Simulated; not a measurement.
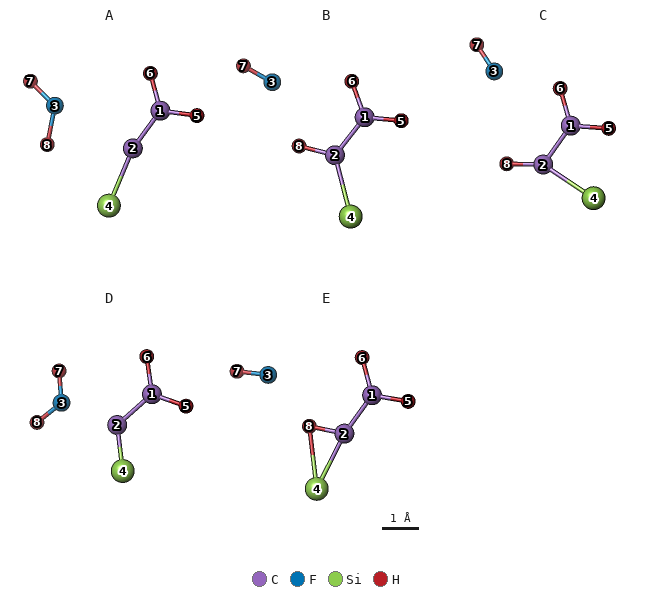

5 geometries from one relaxation of C2H4FSi (charge +1), in shuffled order. The picture is a ball-and-stick view, seen from a free direction.



All numbers below come from an electronic-structure code, RKS PBE-D4/def2-SVP. Set-up: force threshold 0.03 eV/Å; at most 250 steps.

Order the frames from highest to lowest energy.

D, A, E, B, C. They are steps 0, 6, 13, 24, 37, at +291.6 kcal/mol, +70.3 kcal/mol, +14.7 kcal/mol, +4.66 kcal/mol relative to the last. Over 35 accepted moves (37 points after the start) the energy falls by 291.6 kcal/mol. The largest force component goes from 35 to 0.018 eV/Å. The line search rejected the trial steps at points 16, 22 of the run, counted from 0. F3 moves most after the best rigid fit: 1.37 Å. Largest moves by element: F 1.37 Å, H 1.33 Å, Si 1.15 Å, C 0.67 Å. Among the contacts that change: F3–H8 0.910 → 2.659 Å, C2–H8 2.413 → 1.099 Å, C2–F3 1.806 → 3.060 Å, Si4–H5 2.610 → 2.019 Å. New bonds form, among them: C2–H8 (2.41 → 1.10 Å). Bonds break, among them: F3–H8 (0.91 → 2.66 Å). Among the angles between lasting bonds that change: C1–C2–Si4 121.8° → 86.0°, H5–C1–H6 118.2° → 112.2°, C2–C1–H6 120.6° → 125.9°. Cost: 74 s on 2 threads of Intel Xeon Platinum 8259CL @ 2.50GHz, on a shared host.
